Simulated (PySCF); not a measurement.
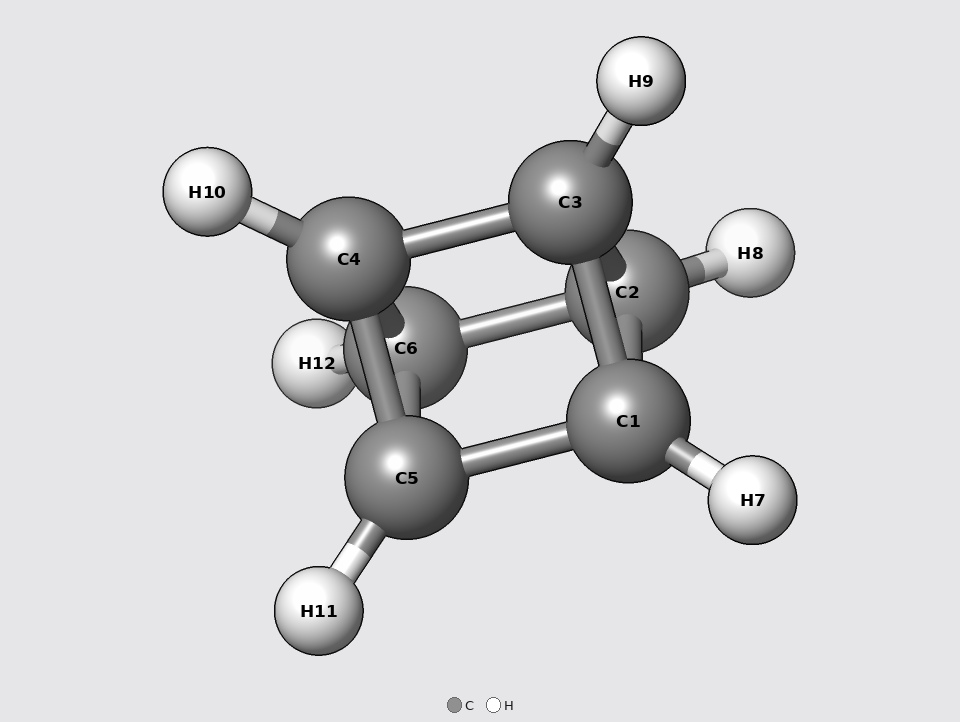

Numbered structure. Computed geometry: PBE0-D3(BJ)/def2-SVP optimisation. No frequency run is at hand to confirm it as a minimum.

What is the dihedral angle C3–C1–C2–C6?

Answer. 90° in size, that is about perpendicular.

Time and hardware: the PBE0-D3(BJ)/def2-SVP geometry optimisation behind this (12 atoms in its input) needed 23 s of wall time on one thread (processor not recorded).
